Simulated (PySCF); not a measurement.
**Run report: BH3O3, NMR shielding calculation**

BH3O3, SMILES OB(O)O, computed with GIAO PBE0/pcSseg-1 NMR shielding, non-relativistic, gas phase (PySCF 2.14.0).

The geometry comes from this level: GFN2-xTB, MD frame at 1500 fs, 450 K. Figures and captions count atoms from 1; the log counts them from 0 in places.

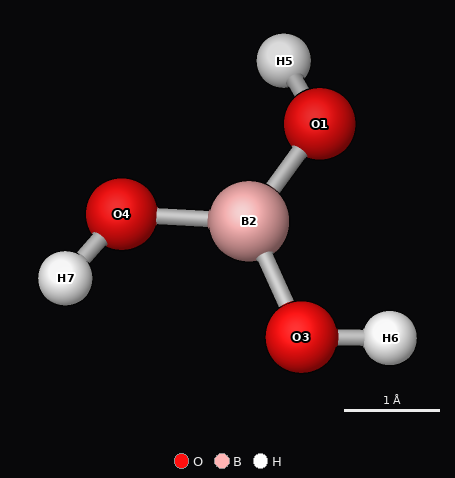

The structure as given in the input (ball-and-stick view, seen at an oblique angle; atoms are numbered from 1 in the order of the input). Bond lengths as drawn: B–O 1.33 to 1.42 Å and H–O 0.93 to 0.98 Å.

Input
```
{"job": {"kind": "nmr", "xc": "PBE0", "basis": "pcSseg-1", "pop": false}, "charge": 0, "multiplicity": 1}
O      0.265130     1.088761    -0.037124
B      0.156510    -0.096882     0.561931
O      0.902791    -0.455835     1.714389
O     -0.607604    -1.045139    -0.021505
H     -0.038916     1.197119    -0.904500
H      1.543364     0.202934     1.906251
H     -0.802960    -1.889153     0.427221
```

The first line tells a small driver script what to run in PySCF; the rest is the geometry in Å.

Launched with:
```bash
OMP_NUM_THREADS=1 python <driver script> task.json out
```

What the program printed
```
coarse grid: 6208 points
cycle   1  E = -251.9674620147  dE =  6.206e-01  |g| = 9.998e-01  |ddm| = 2.185e+00
cycle   2  E = -251.8586103557  dE =  1.089e-01  |g| = 1.290e+00  |ddm| = 1.117e+00
cycle   3  E = -252.1386094739  dE = -2.800e-01  |g| = 4.744e-02  |ddm| = 6.370e-01
cycle   4  E = -252.1389301885  dE = -3.207e-04  |g| = 2.534e-02  |ddm| = 3.857e-02
cycle   5  E = -252.1390328532  dE = -1.027e-04  |g| = 7.797e-03  |ddm| = 1.543e-02
cycle   6  E = -252.1390427917  dE = -9.938e-06  |g| = 1.398e-03  |ddm| = 4.455e-03
final grid: 60952 points
cycle   7  E = -252.1896482137  dE = -2.849e-05  |g| = 6.254e-03  |ddm| = 1.182e-02
cycle   8  E = -252.1896439579  dE =  4.256e-06  |g| = 8.087e-03  |ddm| = 6.267e-03
cycle   9  E = -252.1896544480  dE = -1.049e-05  |g| = 2.219e-04  |ddm| = 3.585e-03
cycle  10  E = -252.1896544493  dE = -1.318e-09  |g| = 2.093e-04  |ddm| = 2.081e-04
cycle  11  E = -252.1896544566  dE = -7.295e-09  |g| = 2.527e-05  |ddm| = 1.078e-04
cycle  12  E = -252.1896544567  dE = -1.128e-10  |g| = 5.717e-06  |ddm| = 1.851e-05
```

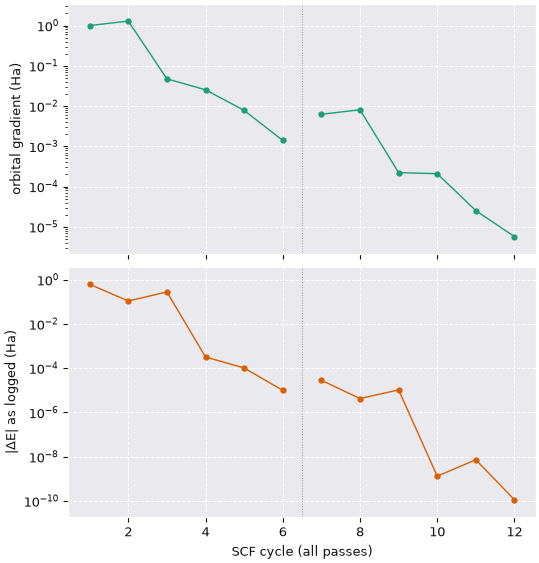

Convergence of the self-consistent field: orbital gradient and size of the energy change against the SCF cycle. The dotted line marks the change from a coarse to the final integration grid. The first 6 cycles use a coarse grid, the final grid takes over at cycle 7, and the field converges after 12 cycles in all.

```
converged SCF energy = -252.1896544567

GIAO shielding tensors (ppm)
atom      isotropic    diamagn.    paramagn.     s11        s22        s33       span
  0 O      268.151     388.422    -120.271    199.841    293.180    311.433    111.592
  1 B       82.880     195.701    -112.821     78.805     82.281     87.554      8.749
  2 O      265.505     387.280    -121.775    193.076    286.674    316.765    123.689
  3 O      251.876     389.214    -137.338    186.594    273.858    295.177    108.583
  4 H       29.172      33.629      -4.457     22.387     24.078     41.050     18.662
  5 H       29.520      32.055      -2.535     22.509     25.203     40.849     18.341
  6 H       27.601      29.968      -2.367     21.307     23.031     38.466     17.160
```

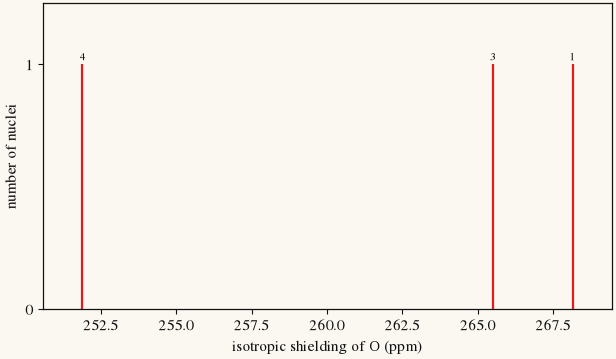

Isotropic shieldings of the oxygen nuclei in this fixed geometry, labelled by atom number; shielding grows to the right, so chemical shift grows to the left. The least shielded is O4 (251.9 ppm), the most shielded O1 (268.2 ppm).

Summary

- outcome: converged
- total energy: −252.189654 hartree
- HOMO: −9.00 eV
- LUMO: 1.23 eV
- dipole moment: 0.58 D
- isotropic shielding, O: 251.9 to 268.2 ppm
- isotropic shielding, B: 82.9 ppm
- isotropic shielding, H: 27.6 to 29.5 ppm
- hardware: 1 CPU thread, shared host
- wall time: 3.3 s
- peak memory: 0.39 GiB

Hardware used: one thread of Intel Xeon at 2.8 GHz. The machine was shared with other jobs.
